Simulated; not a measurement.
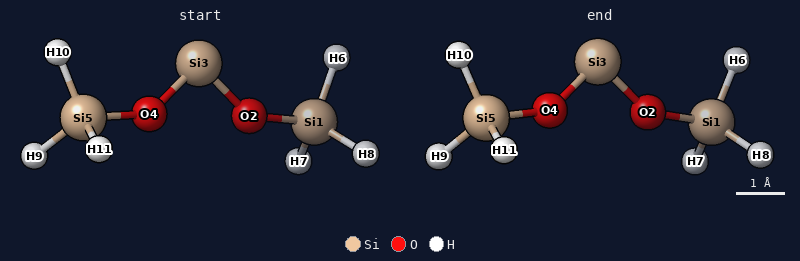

The structure of Si3H6O2 before (left) and after (right) a relaxation, at one scale.

The picture is a ball-and-stick view, seen at a tilt.

The start comes from PBE-D4/def2-SVP.

All numbers below come from an electronic-structure code, RKS PBE0-D4/def2-TZVP. Set-up: force threshold 0.005 eV/Å; at most 150 steps.

Q: What changed between the two?

A: The largest moves after the best rigid fit, 0.13 Å, are those of H8 and H11. By element the largest moves are H 0.13 Å, O 0.08 Å, Si 0.07 Å. Near-neighbour distances that change, for instance: O2–Si3 1.683 → 1.640 Å, Si1–H6 1.506 → 1.486 Å, Si1–H7 1.502 → 1.483 Å. Among the angles between lasting bonds that change: Si3–O4–Si5 143.2° → 146.7°. The energy falls by 11.5 kJ/mol in 7 accepted moves (8 points after the start). Largest force component: 1.4 eV/Å at the start, 0.00054 eV/Å at the end. The line search rejected the trial step at point 7 of the run, counted from 0. The run took of the order of 4 core-minutes on a shared host.
